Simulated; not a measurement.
# Single-point calculation, with input and output: SnGe5

The run: single-point calculation of SnGe5 (P-62m, 6 atoms in the cell). Method and program: DFT, PBE, plane waves, PAW, no spin polarisation.

The structure was made by a generator, so it may or may not be a known phase. Figures and captions count atoms from 1; the log counts them from 0 in places.

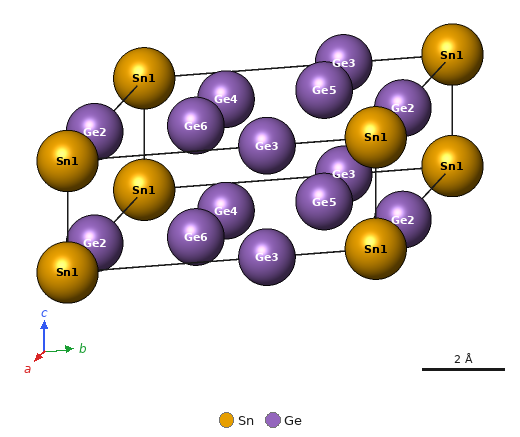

**Figure 1.** The structure (spheres-only view of the cell of the calculation, seen slightly off an axis; atoms are numbered from 1 in the order of the input).

Input
```yaml
crystal:
  lattice:
    - [7.8989635695, 0.0, 0.0]
    - [-3.9494817847, 6.8407031147, 0.0]
    - [0.0, 0.0, 2.8462282658]
  atoms:
    - { symbol: Sn, position: [0.0, 0.0, 0.0] }
    - { symbol: Ge, position: [0.6469097251, 0.0, 0.0] }
    - { symbol: Ge, position: [0.0, 0.6469097251, 0.0] }
    - { symbol: Ge, position: [0.3530902749, 0.3530902749, 0.0] }
    - { symbol: Ge, position: [0.3333333333, 0.6666666667, 0.0] }
    - { symbol: Ge, position: [0.6666666667, 0.3333333333, 0.0] }
  symmetry: { detect: false }
basis:
  ecutwfc: 420
kpoints:
  mp_grid: { grid: [6, 6, 14] }
hamiltonian:
  xc: pbe
scf:
  occupations: { method: gaussian, width: 0.1 }
  lower_state_search: standard
output:
  forces: true
  eigenvalues: true
  stress: true
```

Run on 1 thread of Intel Xeon @ 2.50GHz (Skylake/Cascade Lake), 32 GiB of memory available, shared host.

Run as:
```bash
dft run input.yaml --threads 1 --pin off --max-ram 2560MiB --backend cpu --events-out ev --progress --plain --runs-dir out
```

Output
```
Engine: dft, x86_64-unknown-linux-gnu
Pseudopotentials: kind: paw
Pseudopotential: Sn, paw, valence charge 14, recommended cutoff 420 eV (normal), Sn.paw
Pseudopotential: Ge, paw, valence charge 14, recommended cutoff 420 eV (normal), Ge.paw
Functional definition: PBE
  parameter kappa = 0.804
  parameter beta = 0.06672455060314922
  exchange = pbe_x(kappa = kappa, mu = beta*pi^2/3)
  correlation = pbe_c(beta = beta)
Crystal: 6 atoms, lattice volume = 153.794 Å³
Basis set: ecut = 420 eV, 2979 PW (Γ), exchange–correlation on 108×108×40 points (8 copies of the dense FFT grid, shifted against one another)
Bands: 51, of which v1, the nominal top of the filled ones, is band 42 counted from 1 (41 counted from 0)
Symmetry: 1 space group operations
k-points: 256 of 504 (time reversal used)
Non-local potential: Sn, projectors of the file, l = 0: 2, l = 1: 2, l = 2: 2, l = 3: 2
Non-local potential: Ge, projectors of the file, l = 0: 2, l = 1: 2, l = 2: 3, l = 3: 1
PAW form: soft (Blöchl's): semilocal exchange-correlation on the pseudo side does not see the compensation charge
PAW one-centre angular grid: Sn, 590 points (default); XC on 64 Gauss nodes
PAW one-centre angular grid: Ge, 590 points (default); XC on 64 Gauss nodes
Initial density: superposition of atomic densities (neutral atoms: chi_scale 0, normalization atom), corrected by the library's trained network
Initial wavefunctions: pseudopotential atomic-orbital guess
Functional: x = pbe(κ = 0.804, μ = 0.2195149727645171), c = pbe(β = 0.06672455060314922)
SCF iter   1: F=—  HF=-27497.373841 eV  |F-HF|=—  |Δ(HF+E_count)|=         —  Δρ=2.44e-3  dr2=1.28e-2  ethr=1.77e-3  ⟨swp⟩=7.1  Hψ=48581  notcnv=0  defer=41
preconditioner: auto → LDOS  [metal: Δε(μ)=0.020 eV  Ē_g=21.697 eV  σ=0.100 eV  W_gap=0.11  n_scr=44 (ndim 8)  ℏωp=27.4 eV  f_vac=0.100  D(μ)=3.55/eV (n_scr^D=18)  β→1.0]
SCF iter   2: F=—  HF=-27497.369286 eV  |F-HF|=—  |Δ(HF+E_count)|=   4.55e-3  Δρ=1.28e-3  dr2=1.58e-3  ethr=1.52e-5  ⟨swp⟩=2.0  Hψ=25991  notcnv=0  defer=79
SCF iter   3: F=—  HF=-27497.369172 eV  |F-HF|=—  |Δ(HF+E_count)|=   1.14e-4  Δρ=5.26e-4  dr2=2.55e-4  ethr=1.88e-6  ⟨swp⟩=2.0  Hψ=23169  notcnv=0  defer=79
SCF iter   4: F=—  HF=-27497.368923 eV  |F-HF|=—  |Δ(HF+E_count)|=   2.50e-4  Δρ=1.58e-4  dr2=3.76e-5  ethr=3.03e-7  ⟨swp⟩=2.0  Hψ=23150  notcnv=0  defer=79
SCF iter   5: F=—  HF=-27497.368862 eV  |F-HF|=—  |Δ(HF+E_count)|=   6.09e-5  Δρ=5.48e-5  dr2=3.85e-6  ethr=4.47e-8  ⟨swp⟩=2.7  Hψ=23404  notcnv=0  defer=79
SCF iter   6: F=—  HF=-27497.368860 eV  |F-HF|=—  |Δ(HF+E_count)|=   1.63e-6  Δρ=1.34e-5  dr2=3.03e-7  ethr=4.58e-9  ⟨swp⟩=2.0  Hψ=23163  notcnv=0  defer=79
SCF iter   7: F=-27497.368860 eV  HF=-27497.368860 eV  |F-HF|=4.38e-8  |Δ(HF+E_count)|=   8.31e-9  Δρ=4.99e-6  dr2=2.52e-8  ethr=1.19e-10  ⟨swp⟩=9.8  Hψ=59282  notcnv=0
SCF 1 converged in 7 iterations: F = -27497.368860 eV  dr2 = 2.52e-8
  greatest PAW one-centre occupation: 0.998 electrons in one spin orbital (limit 2), on the Ge atom at site 3 (counted from 0), in its partial waves of l = 2
SCF converged after 7 iterations
Free energy (F): -27497.368860 eV
Harris-Foulkes:  -27497.368860 eV  (|F-HF|=4.38e-8)
Internal energy: -27497.350644 eV  (E = F + TS)
E sigma→0 (E₀):  -27497.359752 eV
Entropy (-TS):   -0.018216 eV (-3.036 meV/atom)
Fermi energy:    7.549224 eV
--- Per-component energies (eV) ---
  E_band       = -914.736393
  E_kinetic    = 737.339859
  E_local      = -13763.925898  (includes V_loc(G=0)·N_el)
  E_nonlocal   = 2050.397865
  E_hartree    = 6189.517729
  E_xc         = -757.758456
  E_vxc        = -415.206439  (∫ρ·V_xc dr)
  E_paw        = -14226.188255  (= ΣΔE_a)
  E_vpaw       = -1902.396467  (= ΣTr[D̂ρ^β])
  E_aug_tail   = 0.001572  (compensation charges beyond the density's cutoff)
  E_ewald      = -7726.735062
  E_smearing   = -0.018216  (= −TS)
  E_closure    = -0.000000  (closes the sum)
  Σ components = -27497.368860   (vs F -27497.368860, Δ=0.00e0)
--- Forces (eV/Å), atoms counted from 1 ---
  atom   1  Sn    -0.00000012     0.00000007     0.00000000
  atom   2  Ge    -0.00029127     0.00000007     0.00000000
  atom   3  Ge     0.00014568    -0.00025232     0.00000001
  atom   4  Ge     0.00014558     0.00025234     0.00000001
  atom   5  Ge     0.00000004    -0.00000005    -0.00000000
  atom   6  Ge     0.00000008    -0.00000004     0.00000000
  max |Σ_I F_I| component: 7.34e-8 eV/Å
--- Stress (GPa, compression-positive) ---
        0.002216       0.000000      -0.000000
        0.000000       0.002216      -0.000000
       -0.000000      -0.000000      -0.006072
  P = ⅓ Tr σ = -0.0005 GPa (-0.005 kbar)
--- Band table (eV; the first three rows and the last of 256) ---
  k-point 0: bands = ["-16.9734", "-16.9542", "-16.9542", "-16.9409", "-16.9169", "-16.9169", "-16.8772", "-16.8464", "-16.8464", "-16.8410", "-16.8410", "-16.8219", "-16.8219", "-16.8057", "-16.8011", "-16.7990", "-16.7893", "-16.7778", "-16.7778", "-16.7729", "-16.7729", "-16.7536", "-16.7536", "-16.6983", "-16.6983", "-14.0962", "-13.7307", "-13.7307", "-13.6094", "-13.6094", "-4.1920", "-2.0954", "-1.9907", "-1.9907", "-1.4732", "2.9020", "3.0871", "3.0871", "5.2936", "5.2936", "9.3185", "9.3185", "9.5927", "9.8653", "9.8653", "10.0743", "12.5788", "12.5788", "12.9208", "13.3036", "15.1302"]
  k-point 1: bands = ["-16.9675", "-16.9513", "-16.9513", "-16.9360", "-16.9142", "-16.9142", "-16.8719", "-16.8456", "-16.8456", "-16.8437", "-16.8437", "-16.8244", "-16.8244", "-16.8082", "-16.8036", "-16.7966", "-16.7871", "-16.7799", "-16.7799", "-16.7722", "-16.7722", "-16.7555", "-16.7555", "-16.6980", "-16.6980", "-14.0661", "-13.7293", "-13.7293", "-13.6211", "-13.6211", "-4.1038", "-2.0089", "-1.9036", "-1.9036", "-1.3806", "2.9893", "3.1744", "3.1744", "5.3779", "5.3779", "9.4052", "9.4052", "9.6630", "9.9478", "9.9478", "10.1435", "12.1532", "12.6578", "12.6578", "13.0070", "14.0695"]
  k-point 2: bands = ["-16.9510", "-16.9449", "-16.9449", "-16.9230", "-16.9055", "-16.9055", "-16.8581", "-16.8522", "-16.8522", "-16.8421", "-16.8421", "-16.8314", "-16.8314", "-16.8149", "-16.8104", "-16.7886", "-16.7860", "-16.7860", "-16.7805", "-16.7698", "-16.7698", "-16.7606", "-16.7606", "-16.6971", "-16.6971", "-13.9813", "-13.7254", "-13.7254", "-13.6536", "-13.6536", "-3.8403", "-1.7511", "-1.6438", "-1.6438", "-1.1020", "3.2521", "3.4319", "3.4319", "5.6260", "5.6260", "9.6605", "9.6605", "9.8455", "10.1513", "10.1619", "10.1619", "10.2974", "12.2302", "12.2302", "12.2390", "12.8914"]
  k-point 255: bands = ["-16.9153", "-16.9143", "-16.8989", "-16.8969", "-16.8961", "-16.8919", "-16.8855", "-16.8759", "-16.8637", "-16.8630", "-16.8538", "-16.8528", "-16.8203", "-16.8078", "-16.8032", "-16.8003", "-16.7996", "-16.7988", "-16.7918", "-16.7280", "-16.7272", "-16.7189", "-16.7041", "-16.6972", "-16.6963", "-13.8393", "-13.8393", "-13.7023", "-13.7023", "-13.4764", "-0.6526", "-0.2933", "0.6602", "2.1549", "3.3442", "3.4456", "3.5265", "3.9382", "4.1318", "5.5662", "6.4759", "6.6039", "6.8981", "6.9014", "6.9212", "9.6917", "10.3006", "10.5174", "12.4205", "12.4456", "12.5227"]
```

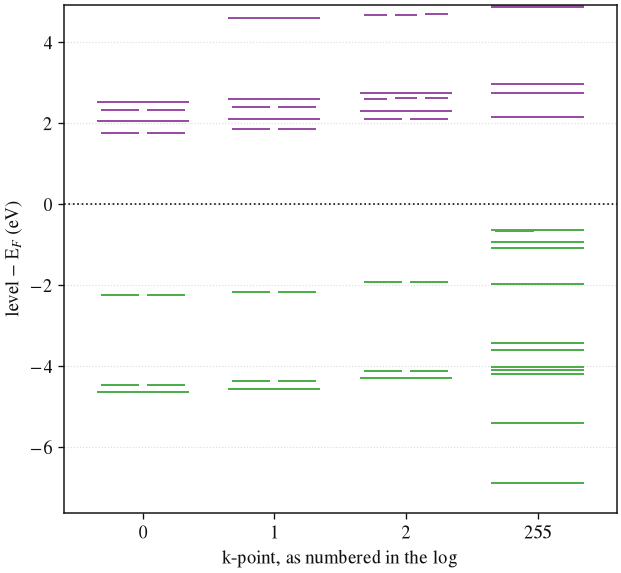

**Figure 2.** Kohn–Sham levels near the Fermi level (dotted) at the few k-points that the log prints; levels within 0.02 eV of each other stand side by side. The system is metallic on the full mesh.

Results in brief

| quantity | value |
| --- | --- |
| outcome | converged |
| space group (tolerance 0.01 Å) | P-62m (189) |
| electrons treated | 84 |
| free energy | −27497.3689 eV |
| Fermi energy | 7.549 eV |
| gap on the k-point mesh | none (metallic) |
| pressure | 0.00 GPa |
| largest force (length of the vector) | under 0.001 eV/Å |
| wall time | 2.6 min |
| peak memory | 1.4 GiB |

Remarks

Settings chosen away from the usual ones: crystal.symmetry set to {"detect": false}; scf.lower_state_search set to standard.
